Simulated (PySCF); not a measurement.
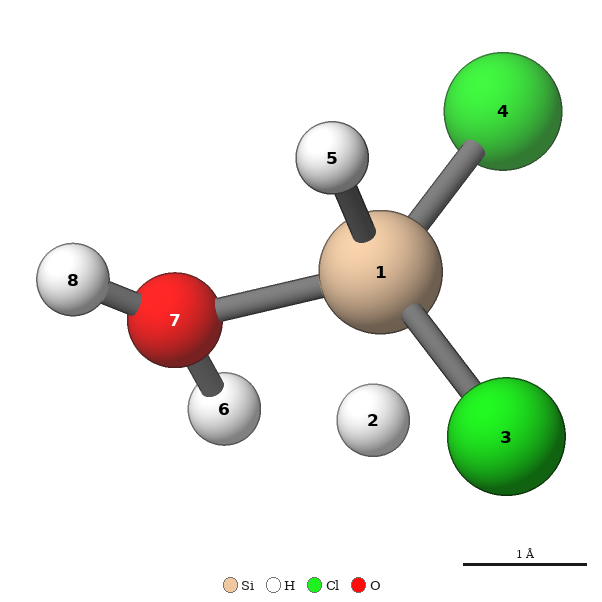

Figure made from data computed with PySCF.

The atoms are numbered. Geometry: start.

Give these bond angles: Cl3–Si1–Cl4, Cl3–Si1–H5, Cl3–Si1–O7, H5–Si1–O7, Si1–O7–H6, Si1–O7–H8, H6–O7–H8.

```json
{"angle": "Cl3–Si1–Cl4", "degrees": "120.2"}
{"angle": "Cl3–Si1–H5", "degrees": "98.5"}
{"angle": "Cl3–Si1–O7", "degrees": "117.8"}
{"angle": "H5–Si1–O7", "degrees": "93.6"}
{"angle": "Si1–O7–H6", "degrees": "89.0"}
{"angle": "Si1–O7–H8", "degrees": "129.4"}
{"angle": "H6–O7–H8", "degrees": "141.6"}
```

The PBE0-D4/def2-SVP run behind this (8 atoms in its input) took 40 s of wall time on 4 threads of Intel Xeon 6975P-C. The host was shared with other jobs, which can slow a run.
